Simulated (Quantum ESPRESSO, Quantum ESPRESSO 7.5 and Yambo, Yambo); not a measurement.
**Excitons of SnTe (puckered monolayer (GeS type)) on ever denser meshes**

How far does the k mesh set the exciton binding of SnTe (puckered monolayer (GeS type))?

Main program and level: Quantum ESPRESSO 7.5 and Yambo 5.3.0; PBE and many-body steps on it, plane waves.

### 1. Set-up

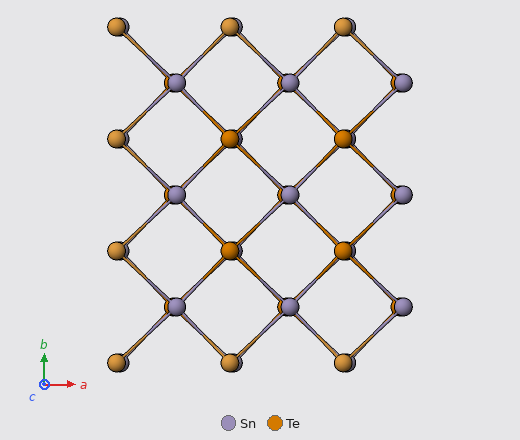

Start, viewed from above; tin purple, tellurium orange. 2×2×1 cells are drawn. Some periodic images of atoms are drawn too.

The cell holds 4 atoms: 2 Sn and 2 Te. Cell: a = 4.597 Å, b = 4.541 Å, c = 15.000 Å, α = 90.0°, β = 90.0°, γ = 90.0°. Vacuum lies along c.

The structure was relaxed with PBE. The runs that relaxed it are not among those shown. Spin-orbit coupling is left out unless a step names it.

### 2. Empty states on the mesh, 4×4×1 mesh, 134 bands

This step: Quantum ESPRESSO 7.5; DFT, PBE, plane waves, norm-conserving pseudopotentials.

The sums over transitions need many empty states on a uniform mesh; this step solves for them.

The input, pw.in:

```
&control
  calculation = 'nscf'
  prefix = 'x'
  outdir = 'o'
  pseudo_dir = 'pseudo'
/
&system
  ibrav = 0
  nat = 4
  ntyp = 2
  ecutwfc = 88.0
  nbnd = 134
  force_symmorphic = .true.
/
&electrons
  conv_thr = 1e-9
  electron_maxstep = 80
  diago_full_acc = .true.
  diago_thr_init = 5e-6
/
ATOMIC_SPECIES
  Sn 118.71 Sn.upf
  Te 127.6 Te.upf
CELL_PARAMETERS angstrom
  4.5966111430 0.0000000000 0.0000000000
  0.0000000000 4.5413100740 0.0000000000
  0.0000000000 0.0000000000 15.0000000000
ATOMIC_POSITIONS crystal
  Sn 0.0653112354 0.0000000000 0.5889524436
  Te 0.5346887647 0.5000000000 0.6065371855
  Sn 0.5653112354 0.5000000000 0.4110513227
  Te 0.0346887646 0.0000000000 0.3934665808
K_POINTS automatic
  4 4 1 0 0 0
```

On the command line:

```
OMP_NUM_THREADS=1 mpirun -n 4 pw.x -nk 4 -in pw.in > pw.out
```

What it wrote:

```text
Program PWSCF v.7.5 starts

     This program is part of the open-source Quantum ESPRESSO suite
     for quantum simulation of materials; please cite
         "P. Giannozzi et al., J. Phys.:Condens. Matter 21 395502 (2009);
         "P. Giannozzi et al., J. Phys.:Condens. Matter 29 465901 (2017);
         "P. Giannozzi et al., J. Chem. Phys. 152 154105 (2020);
     in publications or presentations arising from this work. More details at

     Atomic positions and unit cell read from directory:
     o/x.save/

     Message from routine setup:
[...]
13.5708  13.5708  14.3509  14.3509  14.4475  14.4475  15.9415  15.9415
     [... 5 further rows ...]
    23.7635  23.7635  23.9703  23.9703  24.7278  24.7279  24.9363  24.9363
    25.1746  25.1746  25.4344  25.4345  25.7854  25.7855

          k = 0.2500 0.0000 0.0000 ( 29432 PWs)   bands (ev):

     [... further k-points ...]

     highest occupied, lowest unoccupied level (ev):     1.5528    2.9978

     XML data file, pseudopotentials, collected wavefunctions

=------------------------------------------------------------------------------=
   JOB DONE.
=------------------------------------------------------------------------------=
```

Wall time 2 min (4 MPI ranks of Arm Neoverse V2, shared host); peak memory 1.9 GiB.

This step gave:

```yaml
gap: 1.445 eV
k_of_the_valence_top: -0.5, 0, 0
k_of_the_conduction_bottom: 0, -0.5, 0
least_direct_gap: 1.508 eV
k_points_computed: 9
lowest_point_of_the_top_converged_band_above_the_valence_top: 23.75 eV
```

On this mesh the gap is 1.445 eV.

The density comes from a self-consistent run that is not shown.

### 3. Conversion and set-up

This step: Yambo 5.3.0; conversion and set-up on PBE, plane waves, norm-conserving pseudopotentials.

The states are converted to the many-body program's format and the q mesh is built.

On the command line:

```
(cd o/x.save; p2y > p2y.log; mv SAVE ../..); yambo > setup.log
```

What it wrote:

```text
 Yambo, version 5.3.0

 [02] CORE Variables Setup
 =========================

  [02.01] Unit cells
  ==================

  Cell kind             :  Unknown
  Atoms in the cell     :  Sn  Te
  number of Sn atoms    :  2
  number of Te atoms    :  2

  List of atomic masses
  Mass of Sn    :  118.7100
  Mass of Te    :  127.6000

  List of atomic coordinates    : [cc]
  Sn1       :   0.56732   0.00000  16.69438  order 1
  Sn2       :   4.91048   4.29092  11.65162  order 3
  Te1       :   4.64449   4.29092  17.19284  order 2
  Te2       :   0.30132   0.00000  11.15316  order 4

[...]
==========================================

 IBZ Q-points                                      :   9
 BZ  Q-points                                      :  16

 K/Q-points units:
 rlu = crystal or reduced units; cc = cartesian coordinates; iku = interal k-units

 Q [1]          [rlu]:  0.000000  0.000000  0.000000
 Q [2]          [rlu]:  0.000000  0.250000  0.000000
 Q [3]          [rlu]:  0.000000 -0.500000  0.000000
[...]
Q [8]          [rlu]: -0.500000  0.250000  0.000000
 Q [9]          [rlu]: -0.500000 -0.500000  0.000000

  [03.01] X indexes
  =================

   [03.01.01] Sigma indexes
   ========================

 [06] Game Over & Game summary
```

### 4. Screening and self-energy, 4×4×1 mesh, 134 bands, screening to 88.4 eV

G0W0 replaces the xc potential by the self-energy, built once from these orbitals. Only a window of levels is corrected, while the sums run over the empty bands that the input names.

This step: G0W0 on PBE, plane waves, norm-conserving pseudopotentials.

The input, gw1.in:

```
HF_and_locXC
gw0
dyson
ppa
em1d
rim_cut
rim_w
RandQpts= 3000000
RandGvec= 100 RL
CUTGeo= "slab z"
RandGvecW= 9 RL
EXXRLvcs= 88 Ry
VXCRLvcs= 352 Ry
Chimod= "HARTREE"
% BndsRnXp
 1 | 134 |
%
NGsBlkXp= 6.5 Ry
% LongDrXp
 1 | 1 | 0 |
%
% GbndRnge
 1 | 134 |
%
DysSolver= "n"
ExtendOut
PPAPntXp= 27.21138 eV
% QPkrange
 7 | 7 | 45 | 48 |
 3 | 3 | 45 | 48 |
 1 | 1 | 45 | 48 |
%
```

On the command line:

```
OMP_NUM_THREADS=2 mpirun -n 2 yambo -F gw1.in -J gw1 -C gw1 > gw1.log
```

What it wrote:

```text
 Yambo, version 5.3.0

 [02] CORE Variables Setup
 =========================

  [... cell, symmetries and grids as in the set-up ...]

  [02.05] Energies & Occupations
  ==============================

  [X] === General ===
  [X] Electronic Temperature                        :  0.000000  0.000000 [eV K]
  [X] Bosonic    Temperature                        :  0.000000  0.000000 [eV K]
  [X] Finite Temperature mode                       : no
  [X] El. density                                   :  0.29382E+24 [cm-3]
[...]
QP @ state[ 2 ] b range                          :   45   48
  QP @ state[ 3 ] K range                          :   7   7
  QP @ state[ 3 ] b range                          :   45   48
  GF energies kind                                 : Perdew, Burke & Ernzerhof(X)+Perdew, Burke & Ernzerhof(C)
  GF WF`s kind                                     : Perdew, Burke & Ernzerhof(X)+Perdew, Burke & Ernzerhof(C)
  Xs energies kind                                 : Perdew, Burke & Ernzerhof(X)+Perdew, Burke & Ernzerhof(C)
  Xs WF`s kind                                     : Perdew, Burke & Ernzerhof(X)+Perdew, Burke & Ernzerhof(C)

 [14] Game Over & Game summary
```

This step gave:

```yaml
g0w0_gap_on_the_points_computed: 1.908 eV
starting_gap_on_the_mesh: 1.445 eV
k_of_the_valence_top: -0.5, 0, 0
k_of_the_conduction_bottom: 0, -0.5, 0
least_direct_g0w0_gap_on_the_computed_points: 2.004 eV
```

The gap on the mesh goes from 1.44 eV to 1.91 eV, a correction of +0.46 eV.

The gap opens by 0.463 eV; the next steps shift the empty bands rigidly by 0.496 eV, the correction at the start's least direct gap. The exciton steps add spin-orbit coupling, which this shift does not hold.

### 5. Empty states on the mesh, 4×4×1 mesh, 166 bands

This step: Quantum ESPRESSO 7.5; DFT, PBE with spin-orbit coupling, plane waves, norm-conserving pseudopotentials.

Edit pw.in of step 2 so:

```diff
@@ -11,4 +11,6 @@
   ecutwfc = 88.0
-  nbnd = 134
+  nbnd = 166
   force_symmorphic = .true.
+  noncolin = .true.
+  lspinorb = .true.
 /
```

On the command line:

```
OMP_NUM_THREADS=1 mpirun -n 4 pw.x -nk 4 -in pw.in > pw.out
```

What it wrote:

```text
[banner, memory and clock lines left out]
Program PWSCF v.7.5 starts

     Atomic positions and unit cell read from directory:
     o/x.save/

     Message from routine setup:
     using ibrav=0 with symmetry is DISCOURAGED, use correct ibrav instead

     G-vector sticks info

     bravais-lattice index     =            0
     lattice parameter (alat)  =       8.6863  a.u.
     unit-cell volume          =    2113.0354 (a.u.)^3
     number of atoms/cell      =            4
     number of atomic types    =            2
     number of electrons       =        92.00
[...]
-114.0087-114.0087-114.0087-114.0087-104.3020-104.3020-104.3020-104.3020
  -104.2970-104.2970-104.2969-104.2969 -88.6234 -88.6234 -88.6234 -88.6234
[...]
-9.0372  -9.0372  -9.0367  -9.0367  -5.3403  -5.3403  -5.3364  -5.3364
     [... 9 further rows ...]
    14.4599  14.4599  14.4642  14.4642  15.9371  15.9371  15.9433  15.9433
    16.1270  16.1270  16.1649  16.1649  16.1898  16.1898

          k = 0.2500 0.0000 0.0000 ( 29432 PWs)   bands (ev):

     [... further k-points ...]

     highest occupied, lowest unoccupied level (ev):     1.5799    2.8364

     XML data file, pseudopotentials, collected wavefunctions
```

It took 4 min on 4 MPI ranks; peak memory 3.9 GiB.

This step gave:

```
gap                                                           : 1.256 eV
k of the valence top                                          : -0.5, 0, 0
k of the conduction bottom                                    : 0, -0.5, 0
least direct gap                                              : 1.274 eV
k points computed                                             : 9
lowest point of the top converged band, above the valence top : 13.59 eV
```

On this mesh the gap is 1.256 eV.

The density comes from a self-consistent run that is not shown, made with spin-orbit coupling and fully relativistic files.

### 6. Conversion and set-up

This step: Yambo 5.3.0; conversion and set-up on PBE with spin-orbit coupling, plane waves, norm-conserving pseudopotentials.

On the command line:

```
(cd o/x.save; p2y > p2y.log; mv SAVE ../..); yambo > setup.log
```

What it wrote:

```text
 Yambo, version 5.3.0

 [02] CORE Variables Setup
 =========================

  [02.01] Unit cells
  ==================

  Cell kind             :  Unknown
  Atoms in the cell     :  Sn  Te
  number of Sn atoms    :  2
  number of Te atoms    :  2

  List of atomic masses
  Mass of Sn    :  118.7100
  Mass of Te    :  127.6000

  List of atomic coordinates    : [cc]
  Sn1       :   0.56732   0.00000  16.69438  order 1
  Sn2       :   4.91048   4.29092  11.65162  order 3
  Te1       :   4.64449   4.29092  17.19284  order 2
  Te2       :   0.30132   0.00000  11.15316  order 4

[...]
==========================================

 IBZ Q-points                                      :   9
 BZ  Q-points                                      :  16

 K/Q-points units:
 rlu = crystal or reduced units; cc = cartesian coordinates; iku = interal k-units

 Q [1]          [rlu]:  0.000000  0.000000  0.000000
 Q [2]          [rlu]:  0.000000  0.250000  0.000000
 Q [3]          [rlu]:  0.000000 -0.500000  0.000000
[...]
Q [8]          [rlu]: -0.500000  0.250000  0.000000
 Q [9]          [rlu]: -0.500000 -0.500000  0.000000

  [03.01] X indexes
  =================

   [03.01.01] Sigma indexes
   ========================

 [06] Game Over & Game summary
```

(Part 1 of 3 ends here.)

[Paths, hosts, dates, memory and timing lines, banners, echoed tables and standing remarks are left out of the program output.]

[Logs are printed without paths, hosts, clocks, repeated set-up lines and the standing remarks that a program may print on its own settings, such as how far it seeks lower states.]

[Runs of the session that timed out or met a known fault of the program may be left out.]

[Hosts, paths, dates, database ids (printed as entryN), source tags and the programs' standing remarks are cut or masked in the printed files.]
